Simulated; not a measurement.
**Run report: BSiH5ClF, geometry relaxation**

- system: BSiH5ClF
- method: RKS PBE0-D4/6-31G*

The input holds or restrains some coordinates. It belongs to a series of runs on one base structure; here: pulled along the bonds that form and break, towards end B. Figures and captions count atoms from 1; the log counts them from 0 in places.

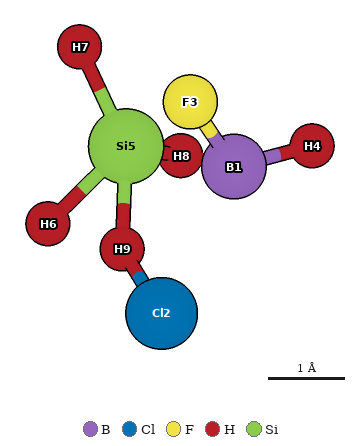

Figure 1. The structure as given in the input (ball-and-stick view, seen at a tilt; atoms are numbered from 1 in the order of the input).

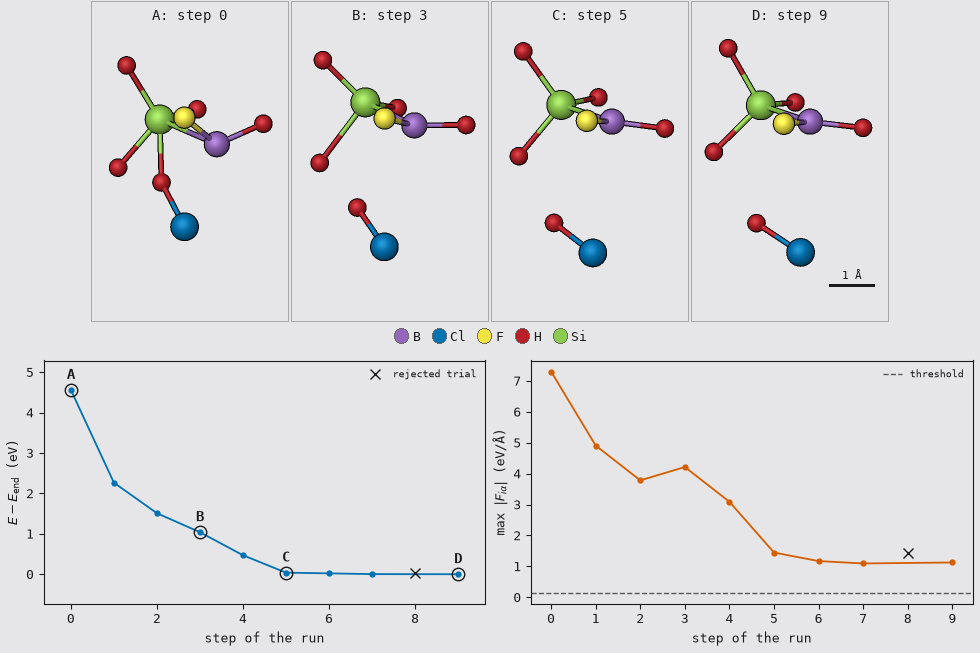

Figure 2. Frames of the restrained relaxation (ball-and-stick view, seen at a tilt) above the curves, on which the letters mark them (the first geometry is step 0 here and step 1 in the log).

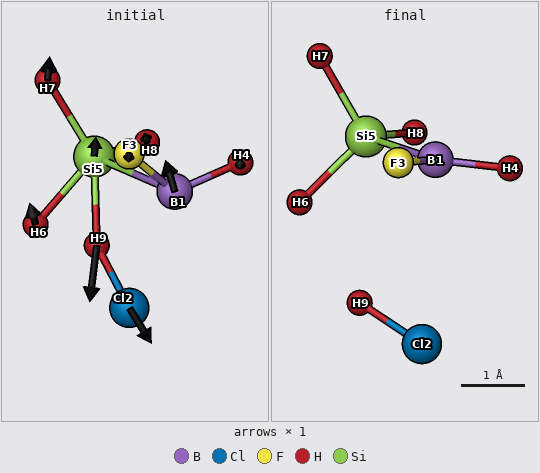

Figure 3. Before (left) and after (right) the restrained relaxation, at one scale (ball-and-stick view, seen at a tilt). The black arrows give the displacements, at true length. After 9 geometry steps the energy has fallen by 4.560 eV. The largest force component goes from 7.3 to 1.1 eV/Å. The line search rejected the trial step at point 8 (counted from 0) and went back. The atom that moves furthest after the best rigid fit is H9 (0.93 Å). Largest moves by element: H 0.93 Å, Cl 0.68 Å, B 0.55 Å, Si 0.32 Å, F 0.17 Å. Among the contacts that change: Si5–H9 1.421 → 2.666 Å, B1–Si5 2.250 → 1.980 Å, Si5–H6 1.460 → 1.505 Å, Si5–H7 1.460 → 1.491 Å. Bonds break: Si5–H9 (1.42 → 2.67 Å). Among the angles that change: H4–B1–Si5 101.3° → 123.8°, F3–B1–Si5 96.8° → 118.6°, B1–Si5–H8 109.5° → 113.9°. (Atoms are counted from 1 in the order of the input.)

The input that produced these results follows, with the program's output.

### Input
```yaml
crystal:
  periodic: [false, false, false]
  atoms:
    - { symbol: B, position_ang: [0.0, 0.0, 0.0] }
    - { symbol: Cl, position_ang: [0.0, 0.0, 2.21] }
    - { symbol: F, position_ang: [1.1431, 0.0, -0.66] }
    - { symbol: H, position_ang: [-1.0305, 0.0, -0.595] }
    - { symbol: Si, position_ang: [0.1008, 2.1328, 0.7095] }
    - { symbol: H, position_ang: [0.6771, 2.1737, 2.0503] }
    - { symbol: H, position_ang: [0.9351, 2.9107, -0.2019] }
    - { symbol: H, position_ang: [-1.2441, 2.7001, 0.741] }
    - { symbol: H, position_ang: [0.061, 1.2895, 1.8528] }
basis:
  gaussian: { orbitals: "6-31G*" }
hamiltonian:
  xc: pbe0
  dispersion: d4
relax:
  f_tol: 0.15
  max_steps: 25
  restrain:
    - { distance: [0, 4], at: 1.95, k: 30.0 }
    - { distance: [8, 1], at: 1.37, k: 30.0 }
    - { distance: [0, 1], at: 3.06, k: 30.0 }
    - { distance: [8, 4], at: 2.66, k: 30.0 }
```

Launched with:
```bash
dft run input.yaml --threads 1 --pin off --max-ram 2048MiB --backend cpu --events-out ev --progress --plain --runs-dir out
```

### The program's output
```
The last accepted step is kept in [file] (removed where the run ends without a failure and the disk answers)
Engine: dft, aarch64-unknown-linux-gnu
Functional definition: PBE0
  parameter a = 0.25
  parameter kappa = 0.804
  parameter beta = 0.06672455060314922
  exchange = (1 - a)*pbe_x(kappa = kappa, mu = beta*pi^2/3) + a*exact_x
  correlation = pbe_c(beta = beta)
830 factors; integrals over basis functions are off by at most 7.1e-4 eV
mean field evaluation 1: about -23857.2858 eV, gradient 2.4e1 eV
mean field evaluation 2: about -23856.4077 eV, gradient 3.6e1 eV
mean field evaluation 4: about -23858.4667 eV, gradient 7.1e-1 eV
mean field evaluation 8: about -23858.4886 eV, gradient 2.2e-2 eV
mean field evaluation 16: about -23858.4886 eV, gradient 2.7e-5 eV
mean field -23858.48860284 eV, -876.7832842901 hartree, gradient 2.7e-5 eV, S^2 0.000000; 0 other end points of the search recorded, 0 dependent functions left out
the calculation of the forces begins
reference -23858.48862733 eV, -876.7832851900 hartree; 25, 25 occupied and 53, 53 virtual orbitals, 830 factors
relax step   1: F+E_penalty+E_count = -23858.64946716 eV  Δ(F+E_penalty+E_count) = +0.000e0 eV  max|allowed force component| = 7.301e0 eV/Å  E_restraint = 35.21981396 eV  max|allowed force component, restraints' pulls added| = 4.003e1 eV/Å  Δτ_max = 0.0000 Å  (26 SCF iters, accepted)
  distance B 0 - Si 4 = 2.2500 Å
  distance H 8 - Cl 1 = 1.3394 Å
  distance B 0 - Cl 1 = 2.2100 Å
  distance H 8 - Si 4 = 1.4212 Å
these checks for a lower state are left out or cut short: starts, cluster_reference, orbital_swaps, neighbouring_geometries, increment
830 factors; integrals over basis functions are off by at most 7.4e-4 eV
mean field -23860.78680265 eV, -876.8677415753 hartree, gradient 8.7e-6 eV, S^2 0.000000; 0 other end points of the search recorded, 0 dependent functions left out
[... from here on the field's lines of each further geometry are left out, up to the last ...]
relax step   2: F+E_penalty+E_count = -23860.94378079 eV  Δ(F+E_penalty+E_count) = -2.294e0 eV  max|allowed force component| = 4.908e0 eV/Å  E_restraint = 17.25542814 eV  max|allowed force component, restraints' pulls added| = 2.355e1 eV/Å  Δτ_max = 0.1936 Å  (33 SCF iters, accepted)
relax step   3: F+E_penalty+E_count = -23861.69954083 eV  Δ(F+E_penalty+E_count) = -7.558e-1 eV  max|allowed force component| = 3.782e0 eV/Å  E_restraint = 6.50634842 eV  max|allowed force component, restraints' pulls added| = 1.438e1 eV/Å  Δτ_max = 0.1947 Å  (27 SCF iters, accepted)
relax step   4: F+E_penalty+E_count = -23862.16923714 eV  Δ(F+E_penalty+E_count) = -4.697e-1 eV  max|allowed force component| = 4.214e0 eV/Å  E_restraint = 1.45591346 eV  max|allowed force component, restraints' pulls added| = 7.264e0 eV/Å  Δτ_max = 0.1947 Å  (28 SCF iters, accepted)
relax step   5: F+E_penalty+E_count = -23862.73916079 eV  Δ(F+E_penalty+E_count) = -5.699e-1 eV  max|allowed force component| = 3.088e0 eV/Å  E_restraint = 0.12203330 eV  max|allowed force component, restraints' pulls added| = 2.228e0 eV/Å  Δτ_max = 0.1946 Å  (28 SCF iters, accepted)
relax step   6: F+E_penalty+E_count = -23863.17032117 eV  Δ(F+E_penalty+E_count) = -4.312e-1 eV  max|allowed force component| = 1.446e0 eV/Å  E_restraint = 0.03164925 eV  max|allowed force component, restraints' pulls added| = 6.962e-1 eV/Å  Δτ_max = 0.1984 Å  (27 SCF iters, accepted)
relax step   7: F+E_penalty+E_count = -23863.18730996 eV  Δ(F+E_penalty+E_count) = -1.699e-2 eV  max|allowed force component| = 1.172e0 eV/Å  E_restraint = 0.03198005 eV  max|allowed force component, restraints' pulls added| = 2.724e-1 eV/Å  Δτ_max = 0.1898 Å  (28 SCF iters, accepted)
relax step   8: F+E_penalty+E_count = -23863.20645982 eV  Δ(F+E_penalty+E_count) = -1.915e-2 eV  max|allowed force component| = 1.095e0 eV/Å  E_restraint = 0.03859129 eV  max|allowed force component, restraints' pulls added| = 3.837e-1 eV/Å  Δτ_max = 0.1833 Å  (28 SCF iters, accepted)
relax step   9: F+E_penalty+E_count = -23863.18914417 eV  Δ(F+E_penalty+E_count) = +1.732e-2 eV  max|allowed force component| = 1.432e0 eV/Å  E_restraint = 0.03696875 eV  max|allowed force component, restraints' pulls added| = 6.199e-1 eV/Å  Δτ_max = 0.1504 Å  (27 SCF iters, rejected (line search))
the calculation of the forces begins
reference -23863.06507252 eV, -876.9514664488 hartree; 25, 25 occupied and 53, 53 virtual orbitals, 830 factors
relax step  10: F+E_penalty+E_count = -23863.20930854 eV  Δ(F+E_penalty+E_count) = -2.849e-3 eV  max|allowed force component| = 1.126e0 eV/Å  E_restraint = 0.03389315 eV  max|allowed force component, restraints' pulls added| = 1.303e-1 eV/Å  Δτ_max = 0.0752 Å  (27 SCF iters, accepted)
  distance B 0 - Si 4 = 1.9800 Å
  distance H 8 - Cl 1 = 1.3336 Å
  distance B 0 - Cl 1 = 3.0601 Å
  distance H 8 - Si 4 = 2.6656 Å
830 factors; integrals over basis functions are off by at most 7.7e-4 eV
mean field -23863.06504792 eV, -876.9514655446 hartree, gradient 6.2e-6 eV, S^2 0.000000; 1 other end points of the search recorded, 0 dependent functions left out
the calculation of the forces begins
reference -23863.06507252 eV, -876.9514664488 hartree; 25, 25 occupied and 53, 53 virtual orbitals, 830 factors
Total energy: -23863.20933314 eV, -876.9567679288 hartree
Atom 0 at     0.051083     0.446845    -0.298062 Å, force    -0.060316    -0.893470    -0.198938 eV/Å
Atom 1 at    -0.315698    -0.441515     2.607203 Å, force     0.417814     1.030114     0.046895 eV/Å
Atom 2 at     1.204133    -0.148886    -0.570859 Å, force    -0.018802     0.031942    -0.006162 eV/Å
Atom 3 at    -0.955758    -0.154089    -0.547626 Å, force    -0.010285    -0.044047    -0.097970 eV/Å
Atom 4 at     0.083802     2.292085     0.419180 Å, force     0.067593     0.998095     0.151613 eV/Å
Atom 5 at     0.820409     2.359367     1.729381 Å, force    -0.006764    -0.013888    -0.010655 eV/Å
Atom 6 at     0.831967     3.189468    -0.507776 Å, force    -0.001155     0.062290     0.000637 eV/Å
Atom 7 at    -1.269582     2.872029     0.655670 Å, force     0.025486    -0.044691     0.009264 eV/Å
Atom 8 at     0.192144     0.791496     2.619589 Å, force    -0.413571    -1.126346     0.105316 eV/Å
Dipole moment:    -0.001975     0.252268    -0.015824 e Å
```

### Trajectory as extended XYZ (Å, eV, eV/Å), 10 frames, from step=1 to step=10
```
9
Properties=species:S:1:pos:R:3:forces:R:3 step=1 energy=-23858.64947
B     0.0000    0.0000    0.0000   -0.2142   5.5047   0.1879
Cl    0.0000    0.0000    2.2100   -0.9391  -6.3631   1.9843
F     1.1431    0.0000   -0.6600    1.3066  -2.1643  -0.1728
H    -1.0305    0.0000   -0.5950   -0.4638  -1.5205   0.5973
Si    0.1008    2.1328    0.7095   -0.8984   2.8444  -7.3012
H     0.6771    2.1737    2.0503    0.5451   1.7317   0.6387
H     0.9351    2.9107   -0.2019    0.5360   0.6819  -0.0358
H    -1.2441    2.7001    0.7410   -0.4845   0.6405   0.4707
H     0.0610    1.2895    1.8528    0.6123  -1.3553   3.6308
9
Properties=species:S:1:pos:R:3:forces:R:3 step=2 energy=-23860.94378
B    -0.0024    0.1152   -0.1058    0.2870   4.9076   0.4483
Cl   -0.0100   -0.0770    2.3873   -0.6907  -3.0807   0.8013
F     1.1682   -0.0224   -0.6767    1.0209  -2.0270  -0.4121
H    -1.0437   -0.0149   -0.6030   -0.8344  -1.7321  -0.0555
Si    0.0955    2.1794    0.5445   -1.3196  -1.6658   0.5411
H     0.6701    2.1896    2.0241   -0.1048   1.1466  -1.1814
H     0.9527    2.9328   -0.2212    1.5927   1.8081  -1.3939
H    -1.2511    2.7100    0.7405   -0.4545   0.6239   0.0377
H     0.0632    1.1943    2.0170    0.5035   0.0194   1.2146
9
Properties=species:S:1:pos:R:3:forces:R:3 step=3 energy=-23861.69954
B     0.0000    0.2316   -0.2074    0.2236   3.3752   0.2325
Cl   -0.0187   -0.1410    2.5164   -0.5208  -2.0004   0.4094
F     1.1828   -0.0461   -0.6851    0.7418  -1.6967  -0.4023
H    -1.0544   -0.0377   -0.6078   -0.6761  -1.5998  -0.1949
Si    0.0790    2.2045    0.4043   -1.6673  -2.3583   3.7817
H     0.6641    2.1974    1.9972   -0.3518   0.7758  -1.9815
H     0.9774    2.9603   -0.2457    2.2075   2.4068  -1.9094
H    -1.2562    2.7166    0.7374   -0.3465   0.5854  -0.2899
H     0.0684    1.1212    2.1974    0.3895   0.5118   0.3545
9
Properties=species:S:1:pos:R:3:forces:R:3 step=4 energy=-23862.16924
B     0.0033    0.3315   -0.2941    0.1269   1.3010  -0.3269
Cl   -0.0318   -0.2206    2.6060   -0.3289  -0.8535   0.1720
F     1.1910   -0.0765   -0.6875    0.0494  -1.0587  -0.1402
H    -1.0618   -0.0694   -0.6085   -0.0820  -1.1248  -0.0677
Si    0.0539    2.2280    0.3104   -0.8469  -1.2362   4.2142
H     0.6551    2.2088    1.9478   -0.4491   0.4089  -2.0726
H     1.0154    3.0057   -0.2785    1.5990   1.9392  -1.4298
H    -1.2651    2.7301    0.7266   -0.3226   0.5579  -0.4623
H     0.0825    1.0692    2.3845    0.2541   0.0662   0.1133
9
Properties=species:S:1:pos:R:3:forces:R:3 step=5 energy=-23862.73916
B     0.0044    0.3997   -0.3458    0.0693  -0.1719  -0.4272
Cl   -0.0589   -0.3118    2.6280   -0.0396   0.7151   0.1008
F     1.1802   -0.1152   -0.6786   -0.3275  -0.3924  -0.0156
H    -1.0506   -0.1152   -0.5984    0.2681  -0.4860  -0.0086
Si    0.0536    2.2607    0.3118    0.0263  -0.2216   3.0879
H     0.6381    2.2229    1.8500   -0.3308   0.1887  -1.5214
H     1.0400    3.0731   -0.3184    0.5559   1.0796  -0.7867
H    -1.2825    2.7676    0.6874   -0.1978   0.4599  -0.4619
H     0.1183    1.0250    2.5706   -0.0239  -1.1713   0.0326
9
Properties=species:S:1:pos:R:3:forces:R:3 step=6 energy=-23863.17032
B     0.0164    0.4373   -0.3149   -0.1922  -0.7011  -0.2984
Cl   -0.1417   -0.4331    2.6308    0.2630   1.2296   0.1121
F     1.1528   -0.1459   -0.6531    0.1227  -0.1262  -0.0331
H    -1.0080   -0.1522   -0.5475    0.0952  -0.0025   0.0155
Si    0.0886    2.2851    0.4098   -0.2489   0.9407   0.3451
H     0.7024    2.2766    1.7979   -0.0941   0.1497  -0.2235
H     0.9496    3.1840   -0.4110   -0.0191   0.0354   0.0047
H    -1.2956    2.8799    0.5244    0.3739  -0.0797   0.0452
H     0.1780    0.8750    2.6703   -0.3005  -1.4458   0.0324
9
Properties=species:S:1:pos:R:3:forces:R:3 step=7 energy=-23863.18731
B     0.0548    0.4496   -0.2702   -0.2267  -1.0192  -0.4285
Cl   -0.2863   -0.4854    2.6271    0.4349   1.0921   0.0162
F     1.1782   -0.0942   -0.7202    0.0051   0.0991   0.1111
H    -0.9446   -0.2093   -0.3779    0.0319   0.0275  -0.0515
Si    0.0769    2.3105    0.4082    0.2761   0.9670   0.2497
H     0.7274    2.3683    1.7702   -0.0567  -0.0084  -0.0683
H     0.9262    3.1723   -0.4652   -0.0405   0.0564   0.0128
H    -1.2690    2.9287    0.5559   -0.0195  -0.0430  -0.0028
H     0.1791    0.7663    2.5788   -0.4045  -1.1715   0.1613
9
Properties=species:S:1:pos:R:3:forces:R:3 step=8 energy=-23863.20646
B     0.0188    0.4388   -0.2711    0.3495  -0.8561  -0.6227
Cl   -0.2531   -0.4639    2.6423    0.3566   1.0138  -0.0319
F     1.1785   -0.1364   -0.5908   -0.2368   0.0330   0.1402
H    -0.9798   -0.1644   -0.5521   -0.0208   0.0012   0.0887
Si    0.0967    2.3019    0.4066   -0.1184   0.8866   0.3169
H     0.7576    2.3637    1.7581    0.0283  -0.0114  -0.0335
H     0.8885    3.2056   -0.4770   -0.0027  -0.0308  -0.0191
H    -1.2656    2.8732    0.5937   -0.0038   0.0584   0.0067
H     0.2008    0.7883    2.5970   -0.3519  -1.0946   0.1548
9
Properties=species:S:1:pos:R:3:forces:R:3 step=9 energy=-23863.18914 accepted=F
B     0.0081    0.4669   -0.3018    0.5920  -1.4315   0.0156
Cl   -0.2301   -0.4890    2.5990    0.3590   1.0176   0.0224
F     1.1742   -0.1845   -0.4484   -0.6005   0.3952  -0.1019
H    -0.9933   -0.1544   -0.5452    0.0694   0.1380  -0.1669
Si    0.0828    2.3202    0.3967   -0.0967   0.9989   0.1796
H     0.7454    2.3662    1.7504    0.0049  -0.0492  -0.0875
H     0.8834    3.2240   -0.4771    0.0100   0.0195  -0.0158
H    -1.2768    2.9037    0.5838    0.0368   0.0189  -0.0011
H     0.2490    0.7538    2.5491   -0.3750  -1.1073   0.1557
9
Properties=species:S:1:pos:R:3:forces:R:3 step=10 energy=-23863.20931
B     0.0511    0.4468   -0.2981   -0.0603  -0.8935  -0.1989
Cl   -0.3157   -0.4415    2.6072    0.4178   1.0301   0.0469
F     1.2041   -0.1489   -0.5709   -0.0188   0.0319  -0.0062
H    -0.9558   -0.1541   -0.5476   -0.0103  -0.0440  -0.0980
Si    0.0838    2.2921    0.4192    0.0676   0.9981   0.1516
H     0.8204    2.3594    1.7294   -0.0068  -0.0139  -0.0107
H     0.8320    3.1895   -0.5078   -0.0012   0.0623   0.0006
H    -1.2696    2.8720    0.6557    0.0255  -0.0447   0.0093
H     0.1921    0.7915    2.6196   -0.4136  -1.1263   0.1053
```

### Summary

| quantity | value |
| --- | --- |
| outcome | converged under the restraints of the input |
| total energy | −23863.2093 eV |
| mean-field energy | −23863.0651 eV |
| largest force (length of the vector) at the end, held atoms and coordinates included | 1.204 eV/Å |
| hardware | 1 thread of Arm Neoverse V2, 24 GiB of memory available, shared host |
| wall time | 37 s |
| peak memory | 0.15 GiB |
